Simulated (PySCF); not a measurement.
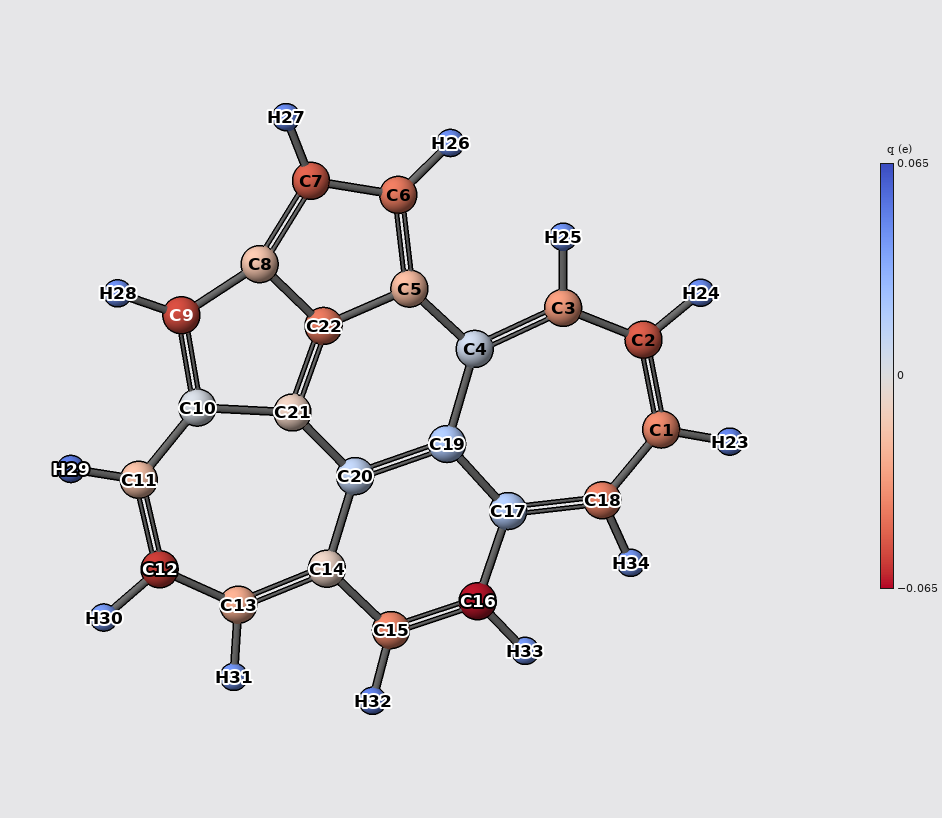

Atoms are coloured by their Hirshfeld charges. Computed geometry: GFN2-xTB optimisation. No frequency run is at hand to confirm it as a minimum. Level of theory: CAM-B3LYP/6-31G*, gas phase (PySCF 2.14.0).

Give the Hirshfeld charges atom by atom.

| atom | value (e) |
| --- | --- |
| C1 | −0.04 |
| C2 | −0.05 |
| C3 | −0.03 |
| C4 | 0.01 |
| C5 | −0.02 |
| C6 | −0.04 |
| C7 | −0.05 |
| C8 | −0.02 |
| C9 | −0.05 |
| C10 | 0.00 |
| C11 | −0.02 |
| C12 | −0.06 |
| C13 | −0.03 |
| C14 | −0.01 |
| C15 | −0.04 |
| C16 | −0.06 |
| C17 | 0.02 |
| C18 | −0.04 |
| C19 | 0.02 |
| C20 | 0.01 |
| C21 | −0.01 |
| C22 | −0.04 |
| H23 | 0.05 |
| H24 | 0.04 |
| H25 | 0.04 |
| H26 | 0.04 |
| H27 | 0.05 |
| H28 | 0.04 |
| H29 | 0.05 |
| H30 | 0.04 |
| H31 | 0.04 |
| H32 | 0.05 |
| H33 | 0.04 |
| H34 | 0.04 |

Cost: the PySCF run behind this (34 atoms in its input) took 3.5 min on one thread of Intel Xeon Platinum 8375C, with a peak memory of 0.71 GiB. The host was shared with other jobs.
